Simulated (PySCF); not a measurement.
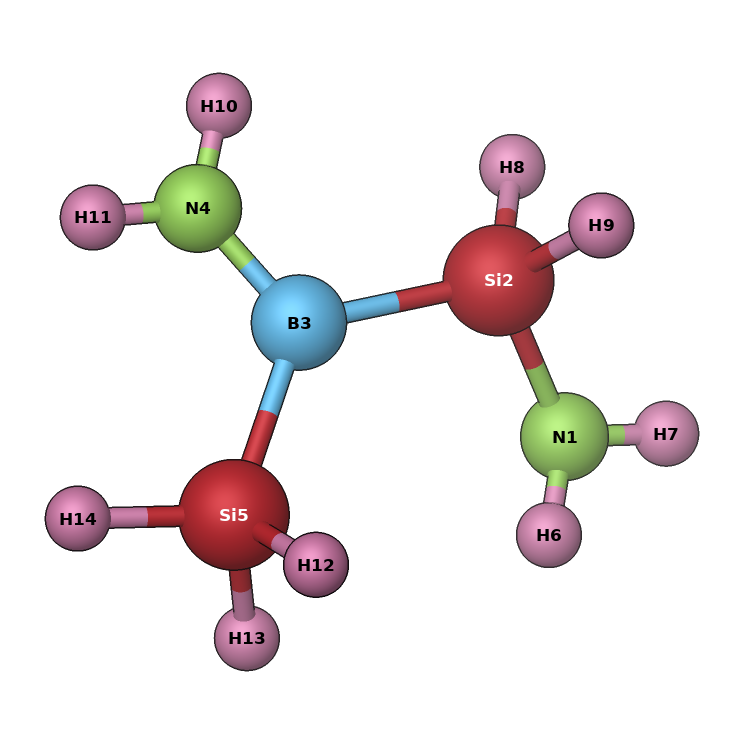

The computed structure is the end point of a GFN2-xTB optimisation. No frequency run is at hand to confirm it as a minimum. Level of theory: delta-SCF UKS SCAN, pcX-2 on the ionised atom, pcseg-1 elsewhere, spin-free X2C (PySCF 2.14.0).

Give the core-electron binding energies (to vacuum; p and d levels without spin–orbit splitting) of N1 1s, Si2 1s, Si2 2p, B3 1s, N4 1s, Si5 1s, Si5 2p.

```json
{"atom": "N1", "level": "1s", "binding energy (eV)": "404.2"}
{"atom": "Si2", "level": "1s", "binding energy (eV)": "1845.8"}
{"atom": "Si2", "level": "2p", "binding energy (eV)": "106.2"}
{"atom": "B3", "level": "1s", "binding energy (eV)": "195.1"}
{"atom": "N4", "level": "1s", "binding energy (eV)": "405.6"}
{"atom": "Si5", "level": "1s", "binding energy (eV)": "1845.7"}
{"atom": "Si5", "level": "2p", "binding energy (eV)": "106.2"}
```

The geometry is semi-empirical. Around B, Si such bond lengths and angles can be off by a tenth of an ångström or more and by several degrees, and values that hang on the shape move with them.

Run time: the PySCF run behind this (14 atoms in its input) took 54 s (wall time) on one thread of Arm Neoverse V2, with a peak memory of 0.47 GiB. The host was shared with other jobs, which can slow a run.
